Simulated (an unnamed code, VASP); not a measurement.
# GaP in two plane-wave programs

One calculation is typed for both programs; each brings its own data sets and cutoff. How far apart do they land? The cell is generated by rule, not measured, and may not be a known phase. The structure shown is the end of the unnamed-code relaxation below.

Calculated with the unnamed code; plane waves, with VASP 6.6.1 beside it; single point at LDA.

## (1) The structure

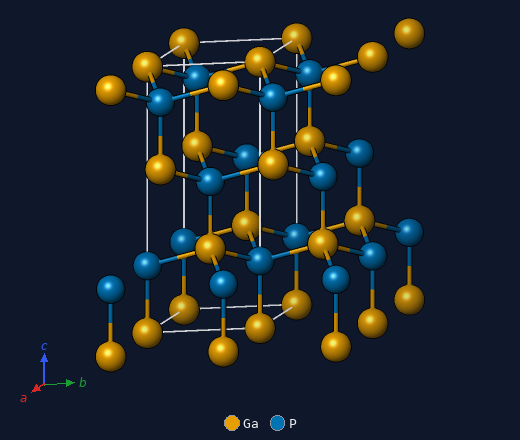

The starting structure, seen slightly off an axis (gallium orange, phosphorus blue). 2×2×1 cells are drawn. Bonds to atoms that aren't drawn are left out. Some periodic images of atoms are drawn too.

## (2) the unnamed code: relaxation, LDA

The unnamed code runs on its default PAW (the set named soft_2) files.

This run makes the geometry at which the two programs are then compared.

The input, input.yaml:

```yaml
crystal:
  lattice:
    - [3.896, 0.0, 0.0]
    - [-1.948, 3.3740349731, 0.0]
    - [0.0, 0.0, 9.543871488]
  atoms:
    - { symbol: Ga, position: [0.0, 0.0, 0.0] }
    - { symbol: P, position: [0.0, 0.0, 0.25] }
    - { symbol: Ga, position: [0.3333333333, 0.6666666667, 0.3333333333] }
    - { symbol: P, position: [0.3333333333, 0.6666666667, 0.5833333333] }
    - { symbol: Ga, position: [0.6666666667, 0.3333333333, 0.6666666667] }
    - { symbol: P, position: [0.6666666667, 0.3333333333, 0.9166666667] }
kpoints:
  mp_grid: { grid: [8, 8, 4] }
scf:
  occupations: { method: fixed }
  max_iter: 120
hamiltonian:
  xc: lda
output: {}
relax:
  f_tol: 0.01
  max_steps: 40
  cell: { fix: [a, b, angles] }
```

On the command line:

```console
$ dft run input.yaml --threads 4 --pin off --max-ram 10240MiB --backend cpu --events-out ev --progress --plain --runs-dir out
```

Numbers of over 12 decimals in the logs are rounded to 6 here.

Log:

```text
Engine: dft, x86_64-unknown-linux-gnu
Pseudopotentials: kind: paw
Pseudopotential: Ga, paw, valence charge 13, recommended cutoff 420 eV (normal), Ga.paw
Pseudopotential: P, paw, valence charge 5, recommended cutoff 420 eV (normal), P.paw
Functional definition: SPW92
  exchange = slater_x
  correlation = pw_c
Crystal: 6 atoms, lattice volume = 125.456 Å³
Basis set: ecut = 420 eV, 2515 PW (Γ)
Bands: 33, of which v1, the nominal top of the filled ones, is band 27 counted from 1 (26 counted from 0)
Symmetry: 18 space group operations
Space group: R3m (ITA 160), of the structure as read, at distance tolerance 5.0e-5 Å
k-points: 35 of 256 (time reversal used)
Non-local potential: Ga, projectors of the file, l = 0: 2, l = 1: 2, l = 2: 3, l = 3: 1
Non-local potential: P, projectors of the file, l = 0: 2, l = 1: 2, l = 2: 2
PAW form: soft (Blöchl's): semilocal exchange-correlation on the pseudo side does not see the compensation charge
PAW frozen core: Ga, regenerated for the run's functional, and the local potential with it (the file was generated under x = pbe(κ = 0.804, μ = 0.219515), c = pbe(β = 0.066725))
PAW frozen core: P, regenerated for the run's functional, and the local potential with it (the file was generated under x = pbe(κ = 0.804, μ = 0.219515), c = pbe(β = 0.066725))
PAW one-centre angular grid: Ga, 590 points (default); XC on 64 Gauss nodes
PAW one-centre angular grid: P, 110 points (default); XC on 64 Gauss nodes
Initial density: superposition of atomic densities (neutral atoms: chi_scale 0, normalization atom), corrected by the library's trained network
Initial wavefunctions: pseudopotential atomic-orbital guess
Functional: x = slater, c = lda
SCF iter   1: F=—  HF=-13301.189748 eV  |F-HF|=—  |Δ(HF+E_count)|=         —  Δρ=6.55e-3  dr2=5.60e-2  ethr=1.77e-3  ⟨swp⟩=5.5  Hψ=4338  notcnv=0  defer=110
preconditioner: auto → Resta (q_TF=auto, 2.371 Å⁻¹)  ε∞=4.1  [insulator: Δε(μ)=1.298 eV  Ē_g=13.792 eV  n_scr=36 (ndim 8)  ℏωp=24.4 eV  f_vac=0.017  ε∞_Penn≈4.1]
SCF iter   2: F=—  HF=-13301.170179 eV  |F-HF|=—  |Δ(HF+E_count)|=   1.96e-2  Δρ=3.41e-3  dr2=1.12e-2  ethr=1.04e-4  ⟨swp⟩=2.3  Hψ=1747  notcnv=0  defer=134
SCF iter   3: F=—  HF=-13301.167855 eV  |F-HF|=—  |Δ(HF+E_count)|=   2.32e-3  Δρ=8.39e-4  dr2=7.93e-4  ethr=2.08e-5  ⟨swp⟩=2.6  Hψ=2148  notcnv=0  defer=99
automatic band count: iteration 3 solves 32 bands in place of 33: the levels show a gap, and the empty bands left out lie too high to hold charge; the band table lists the bands solved (type scf.n_extra_bands for more)
SCF iter   4: F=—  HF=-13301.167391 eV  |F-HF|=—  |Δ(HF+E_count)|=   4.63e-4  Δρ=3.29e-4  dr2=1.49e-4  ethr=1.47e-6  ⟨swp⟩=2.0  Hψ=2117  notcnv=0  defer=99
SCF iter   5: F=—  HF=-13301.167387 eV  |F-HF|=—  |Δ(HF+E_count)|=   4.64e-6  Δρ=9.51e-5  dr2=1.73e-5  ethr=2.76e-7  ⟨swp⟩=2.1  Hψ=2040  notcnv=0  defer=96
SCF iter   6: F=—  HF=-13301.167385 eV  |F-HF|=—  |Δ(HF+E_count)|=   1.95e-6  Δρ=1.75e-5  dr2=4.56e-7  ethr=3.20e-8  ⟨swp⟩=2.7  Hψ=2104  notcnv=0  defer=94
SCF iter   7: F=-13301.167385 eV  HF=-13301.167385 eV  |F-HF|=2.21e-9  |Δ(HF+E_count)|=   1.47e-7  Δρ=1.95e-6  dr2=4.46e-9  ethr=1.85e-10  ⟨swp⟩=5.0  Hψ=4171  notcnv=0
SCF 1 converged in 7 iterations: F = -13301.167385 eV  dr2 = 4.46e-9
  greatest PAW one-centre occupation: 0.994 electrons in one spin orbital (limit 2), on the Ga atom at site 4 (counted from 0), in its partial waves of l = 2
relax step   1: F+E_penalty+E_count = -13301.16738502 eV  Δ(F+E_penalty+E_count) = +0.000e0 eV  max|allowed force component| = 1.420e-4 eV/Å  Δτ_max = 0.0000 Å  P = -5.080 GPa  Ω = 125.456 Å³  fix = [a, b, alpha, beta, gamma]  reactions: a -5.069, b -5.069 GPa  (7 SCF iters, dr2 threshold 1.00e-7 eV, accepted)
[...]
relax step   2: F+E_penalty+E_count = -13301.23039854 eV  Δ(F+E_penalty+E_count) = -6.301e-2 eV  max|allowed force component| = 9.737e-2 eV/Å  Δτ_max = 0.0182 Å  P = -2.908 GPa  Ω = 121.685 Å³  energy of the carried Pulay correction = +9.494e-4 eV  fix = [a, b, alpha, beta, gamma]  reactions: a -4.084, b -4.084 GPa  (6 SCF iters, dr2 threshold 6.00e-7 eV, accepted)
[...]
relax step   3: F+E_penalty+E_count = -13301.23181485 eV  Δ(F+E_penalty+E_count) = -1.416e-3 eV  max|allowed force component| = 3.088e-2 eV/Å  Δτ_max = 0.0028 Å  P = -2.790 GPa  Ω = 121.532 Å³  energy of the carried Pulay correction = +9.887e-4 eV  fix = [a, b, alpha, beta, gamma]  reactions: a -4.140, b -4.140 GPa  (3 SCF iters, dr2 threshold 6.00e-7 eV, accepted)
[...]
relax step   4: F+E_penalty+E_count = -13301.23195442 eV  Δ(F+E_penalty+E_count) = -1.396e-4 eV  max|allowed force component| = 4.758e-4 eV/Å  Δτ_max = 0.0017 Å  P = -2.792 GPa  Ω = 121.551 Å³  energy of the carried Pulay correction = +9.838e-4 eV  fix = [a, b, alpha, beta, gamma]  reactions: a -4.190, b -4.190 GPa  (4 SCF iters, dr2 threshold 5.96e-8 eV, accepted)
[...]
relax step   5: F+E_penalty+E_count = -13301.23108403 eV  Δ(F+E_penalty+E_count) = +8.704e-4 eV  max|allowed force component| = 6.020e-4 eV/Å  Δτ_max = 0.0000 Å  P = -2.796 GPa  Ω = 121.551 Å³  fix = [a, b, alpha, beta, gamma]  reactions: a -4.191, b -4.191 GPa  stress off target by 5.09e-3 GPa on what of the cell is left free  SCF on the basis re-selected at this cell (its energy is not comparable with the rows above)  (6 SCF iters)
basis re-selected at this cell: Δ(F+E_penalty+E_count) = +8.704e-4 eV, ΔP = -0.004 GPa vs the last step (what re-selecting the basis moved, of the pressure what is left beyond the Pulay correction that the steps carried, after the strain that the cell walked since its last selection, with what the two solves' SCF thresholds leave and, on support functions, any second-order correction that the steps lacked; it is no m [...]
SCF converged after 6 iterations
Free energy (F): -13301.231084 eV
Harris-Foulkes:  -13301.231084 eV  (|F-HF|=5.46e-12)
Internal energy: -13301.231084 eV  (E = F + TS)
E sigma→0 (E₀):  -13301.231084 eV
Fermi energy:    6.971991 eV
--- Per-component energies (eV) ---
  E_band       = -193.785521
  E_kinetic    = 559.797482
  E_local      = -6619.608206  (includes V_loc(G=0)·N_el)
  E_nonlocal   = 1385.986169
  E_hartree    = 3052.916903
  E_xc         = -390.229371
  E_vxc        = -358.814457  (∫ρ·V_xc dr)
  E_paw        = -7358.897177  (= ΣΔE_a)
  E_vpaw       = -1266.979878  (= ΣTr[D̂ρ^β])
  E_aug_tail   = -0.000348  (compensation charges beyond the density's cutoff)
  E_ewald      = -3936.734029
  E_core_change = 5.537494  (= ΣΔE_core)
  E_smearing   = -0.000000  (= −TS)
  E_closure    = 0.000000  (closes the sum)
  Σ components = -13301.231084   (vs F -13301.231084, Δ=0.00e0)
--- Forces (eV/Å), atoms counted from 1 ---
  atom   1  Ga     0.00000000    -0.00000000    -0.00060210
  atom   2  P     -0.00000000     0.00000000     0.00060196
  atom   3  Ga    -0.00000000    -0.00000000    -0.00060210
  atom   4  P      0.00000000     0.00000000     0.00060196
  atom   5  Ga    -0.00000000    -0.00000000    -0.00060210
  atom   6  P     -0.00000000     0.00000000     0.00060196
  max |Σ_I F_I| component: 4.22e-7 eV/Å
--- Stress (GPa, compression-positive) ---
       -4.191011      -0.000000      -0.000000
        0.000000      -4.191011       0.000000
        0.000000       0.000000      -0.005095
  P = ⅓ Tr σ = -2.7957 GPa (-27.957 kbar)
--- Relaxed structure (4 steps of the walk, 4 accepted, 1 SCFs on fresh bases) ---
  F+E_penalty+E_count = -13301.23108403 eV   max|allowed force component| = 6.020e-4 eV/Å   (the final SCF, on the basis selected at the relaxed cell)
  cell:  # Å, volume = 121.5508 Å³
    - [3.896000, 0, 0]
    - [-1.948000, 3.374035, 0]
    - [0, 0, 9.246753]
  atoms:
    - { symbol: Ga, position: [0, 0, -0.00143123] }
    - { symbol: P, position: [0, 0, 0.251431] }
    - { symbol: Ga, position: [0.333333, 0.666667, 0.331902] }
    - { symbol: P, position: [0.333333, 0.666667, 0.584765] }
    - { symbol: Ga, position: [0.666667, 0.333333, 0.665235] }
    - { symbol: P, position: [0.666667, 0.333333, 0.918098] }
```

The job ended after 4.6 s (4 threads of AMD EPYC 9R45 (Zen 5), shared host; peak memory 0.51 GiB).

## (3) VASP: single point, LDA

The same cell, functional (in two slightly different forms) and mesh now go to VASP, with its own data sets and cutoff.

Lines of VASP's logs that name or quote its potential files are left out.

The input, INCAR:

```
SYSTEM = GaP
PREC = Accurate
ENCUT = 400
EDIFF = 1E-06
NELM = 100
ISMEAR = 0
SIGMA = 0.01
LREAL = .FALSE.
ALGO = Normal
GGA = CA
NBANDS = 33
LORBIT = 11
LWAVE = .FALSE.
LCHARG = .FALSE.
KPAR = 8
ISIF = 2
```

The input, POSCAR:

```
GaP
1.0
    3.8960000000      0.0000000000      0.0000000000
   -1.9480000000      3.3740349731      0.0000000000
    0.0000000000      0.0000000000      9.2467531757
Ga P
3 3
Direct
    0.0000000000      0.0000000000      0.9985687669
    0.3333333333      0.6666666667      0.3319021003
    0.6666666667      0.3333333333      0.6652354336
    0.0000000000      0.0000000000      0.2514312331
    0.3333333333      0.6666666667      0.5847645664
    0.6666666667      0.3333333333      0.9180978997
```

The input, KPOINTS:

```
Automatic mesh
0
Gamma
8 8 4
0 0 0
```

The projector-augmented-wave data sets are Ga_d and P (LDA family, release 64).

On the command line:

```console
$ mpirun -np 8 vasp_std
```

Log:

```text
[banner, memory and clock lines left out]
running    8 mpi-ranks, on    1 nodes
 distrk:  each k-point on    1 cores,    8 groups
 distr:  one band on    1 cores,    1 groups

 POSCAR found type information on POSCAR GaP
 POSCAR found :  2 types and       6 ions
|                                                                             |
|           W    W    AA    RRRRR   N    N  II  N    N   GGGG   !!!           |
|           W    W   A  A   R    R  NN   N  II  NN   N  G    G  !!!           |
|           W    W  A    A  R    R  N N  N  II  N N  N  G       !!!           |
|           W WW W  AAAAAA  RRRRR   N  N N  II  N  N N  G  GGG   !            |
|           WW  WW  A    A  R   R   N   NN  II  N   NN  G    G                |
|           W    W  A    A  R    R  N    N  II  N    N   GGGG   !!!           |
|                                                                             |
|     For optimal performance we recommend to set                             |
|       NCORE = 2 up to number-of-cores-per-socket                            |
|     NCORE specifies how many cores store one orbital (NPAR=cpu/NCORE).      |
|     This setting can greatly improve the performance of VASP for DFT.       |
|     The default, NCORE=1 might be grossly inefficient on modern             |
|     multi-core architectures or massively parallel machines. Do your        |
|     Unfortunately you need to use the default for GW and RPA                |
|     calculations (for HF NCORE is supported but not extensively tested      |
|     yet).                                                                   |
|                                                                             |

 LDA part: xc-table for (Slater(with rela. corr.)+CA(PZ))
 , standard interpolation
 POSCAR, INCAR and KPOINTS ok, starting setup
 FFT: planning ... GRIDC
 FFT: planning ... GRID_SOFT
 FFT: planning ... GRID
 WAVECAR not read
 entering main loop
       N       E                     dE             d eps       ncg     rms          rms(c)
DAV:   1     0.373892957844E+03    0.37389E+03   -0.22624E+04  2391   0.208E+03
DAV:   2     0.202378604834E+02   -0.35366E+03   -0.34541E+03  2438   0.479E+02
DAV:   3    -0.299292738005E+02   -0.50167E+02   -0.49565E+02  2646   0.144E+02
DAV:   4    -0.321910026631E+02   -0.22617E+01   -0.22533E+01  3011   0.320E+01
DAV:   5    -0.322453056936E+02   -0.54303E-01   -0.54250E-01  3111   0.465E+00    0.753E+00
DAV:   6    -0.314317568640E+02    0.81355E+00   -0.15667E+00  3284   0.147E+01    0.459E+00
DAV:   7    -0.312979762438E+02    0.13378E+00   -0.70113E-01  2778   0.382E+00    0.146E+00
DAV:   8    -0.312883313399E+02    0.96449E-02   -0.12143E-01  2960   0.389E+00    0.268E-01
DAV:   9    -0.312875631437E+02    0.76820E-03   -0.13884E-02  3270   0.183E+00    0.124E-01
DAV:  10    -0.312875137408E+02    0.49403E-04   -0.13869E-03  2996   0.374E-01    0.391E-02
DAV:  11    -0.312875593699E+02   -0.45629E-04   -0.25693E-04  3425   0.100E-01    0.223E-02
DAV:  12    -0.312875536358E+02    0.57341E-05   -0.23113E-05  2807   0.345E-02    0.172E-02
DAV:  13    -0.312875529920E+02    0.64378E-06   -0.21124E-06  2340   0.711E-03
   1 F= -.31287553E+02 E0= -.31287553E+02  d E =-.153626E-15
```

From OUTCAR (step 3):

```text
ion  position               nearest neighbor table
   1  0.000  0.000  0.999-   4 2.34   6 2.37   6 2.37   6 2.37
   2  0.333  0.667  0.332-   5 2.34   4 2.37   4 2.37   4 2.37
   3  0.667  0.333  0.665-   6 2.34   5 2.37   5 2.37   5 2.37
   4  0.000  0.000  0.251-   1 2.34   2 2.37   2 2.37   2 2.37
   5  0.333  0.667  0.585-   2 2.34   3 2.37   3 2.37   3 2.37
   6  0.667  0.333  0.918-   3 2.34   1 2.37   1 2.37   1 2.37

  LATTYP: Found a hexagonal cell.
 ALAT       =     3.8960000000
 C/A-ratio  =     2.3733966057

 Subroutine GETGRP returns: Found  6 space group operations
 (whereof  6 operations were pure point group operations)

The static configuration has the point symmetry C_3v.

 Found     35 irreducible k-points:

   k-points           NKPTS =     35   k-points in BZ     NKDIM =     35   number of bands    NBANDS=     33

   dimension x,y,z NGX =    28 NGY =   28 NGZ =   60
   dimension x,y,z NGXF=    56 NGYF=   56 NGZF=  120

   ENCUT  =  400.0 eV  29.40 Ry    5.42 a.u.   6.35  6.35 15.08*2*pi/ulx,y,z

   NELECT =      54.0000    total number of electrons

 k-points in reciprocal lattice and weights: Automatic mesh
   0.00000000  0.00000000  0.00000000       0.004
   0.12500000  0.00000000  0.00000000       0.023
   0.25000000  0.00000000  0.00000000       0.023
   0.37500000  0.00000000  0.00000000       0.023
   0.50000000  0.00000000  0.00000000       0.012
   0.12500000  0.12500000  0.00000000       0.023
   0.25000000  0.12500000  0.00000000       0.047
   0.37500000  0.12500000  0.00000000       0.047
   0.25000000  0.25000000  0.00000000       0.023
[...]
0.25000000  0.25000000  0.50000000       0.023
   0.37500000  0.25000000  0.50000000       0.023

 average (electrostatic) potential at core
       1 -66.5671       2 -66.5671       3 -66.5671       4 -84.6374       5 -84.6374
       6 -84.6374

 E-fermi :   4.6893

 k-point     1 :       0.0000    0.0000    0.0000
  band No.  band energies     occupation
    ...
     23       3.4394      2.00000
     24       3.4394      2.00000
     25       4.4217      2.00000
     26       4.4217      2.00000
     27       4.6386      2.00000
     28       5.9472      0.00000
     29       5.9472      0.00000
     30       6.0804      0.00000
     31       8.1700      0.00000
     32       8.1700      0.00000
    ...

 k-point     2 :       0.1250    0.0000    0.0000
  band No.  band energies     occupation
    ...
     23       2.9120      2.00000
     24       2.9634      2.00000
     25       3.5088      2.00000
     26       4.0869      2.00000
     27       4.3772      2.00000
     28       6.8340      0.00000
     29       6.8955      0.00000
     30       6.9627      0.00000
     31       8.4053      0.00000
     32       8.6756      0.00000
    ...

 k-point     3 :       0.2500    0.0000    0.0000
  band No.  band energies     occupation
    ...
     23       1.8007      2.00000
     24       2.2829      2.00000
     25       3.2020      2.00000
     26       3.4797      2.00000
     27       3.6939      2.00000
     28       6.5937      0.00000
     29       7.1760      0.00000
     30       7.3961      0.00000
     31       8.4109      0.00000
     32       8.8413      0.00000
    ...

  Total       -3.2847685     -3.2847685     -0.1041534     -0.0000000      0.0000000      0.0000000
  in kB      -43.2969747    -43.2969747     -1.3728599     -0.0000000      0.0000000      0.0000000
  external PRESSURE =     -29.3222698 kB  Pullay stress =       0.0000000 kB

  energy-cutoff  :      400.00
  volume of cell :      121.55
      direct lattice vectors                 reciprocal lattice vectors
     3.896000000  0.000000000  0.000000000     0.256673511  0.148190521  0.000000000
    -1.948000000  3.374034973  0.000000000     0.000000000  0.296381042  0.000000000
     0.000000000  0.000000000  9.246753176     0.000000000  0.000000000  0.108146068

 POSITION                                       TOTAL-FORCE (eV/Angst)
 -----------------------------------------------------------------------------------
      0.00000      0.00000      9.23352         0.000000     -0.000000     -0.001027
     -0.00000      2.24936      3.06902         0.000000     -0.000000     -0.001027
      1.94800      1.12468      6.15127        -0.000000     -0.000000     -0.001027
      0.00000      0.00000      2.32492        -0.000000      0.000000      0.001027
     -0.00000      2.24936      5.40717         0.000000      0.000000      0.001027
      1.94800      1.12468      8.48942         0.000000      0.000000      0.001027
 -----------------------------------------------------------------------------------
    total drift:                                0.000001      0.000001      0.003836

  FREE ENERGIE OF THE ION-ELECTRON SYSTEM (eV)
  ---------------------------------------------------
  free  energy   TOTEN  =       -31.2875529920 eV

  energy  without entropy=      -31.2875529920  energy(sigma->0) =      -31.28755299

 total charge
# of ion       s       p       d       tot
------------------------------------------
    1        0.876   0.857  10.010  11.743
    2        0.876   0.857  10.010  11.743
    3        0.876   0.857  10.010  11.743
    4        1.025   1.511   0.000   2.537
    5        1.025   1.511   0.000   2.537
    6        1.025   1.511   0.000   2.537
--------------------------------------------------
tot          5.703   7.106  30.030  42.839

[... 3 further parts left out ...]
```

The run ends at a pressure of -2.93 GPa, with forces up to 0.0010 eV/Å.

## (4) Differences

Known differences besides the PAW data sets themselves: the two LDA forms differ slightly; fixed occupations in the unnamed code, narrow Gaussian smearing in VASP; the cutoff is 420 eV in the unnamed code and 400 eV in VASP; the unnamed code makes its cores anew for this functional, VASP keeps those of its LDA data sets; the unnamed code's pressure holds a Pulay correction, VASP's none. Total energies have different zeros and are not compared.

Compared:

```
              quantity  unnamed  VASP  difference
        pressure (GPa)   -2.80  -2.93       +0.14
gap on the k mesh (eV)   1.045  1.058      -0.013
```

## (5) Outcome

```yaml
difference_in_gap_on_the_k_mesh_single_point_lda: -0.013 eV
```

**Reading.** The difference in gap on the k mesh is -0.013 eV (single point, LDA), within the 0.08 eV picked in this series as the mark of a large difference. How closely two codes agree says nothing of how well the functional describes the real material.

[Lines on the potential files, build, host, timing and source positions are cut from VASP's logs without a mark.]

[Logs are printed without paths, hosts, clocks, repeated set-up lines and the standing remarks that a program may print on its own settings, such as how far it seeks lower states.]

[Hosts, paths, dates, database ids (printed as entryN), source tags and the programs' standing remarks are cut or masked in the printed files.]
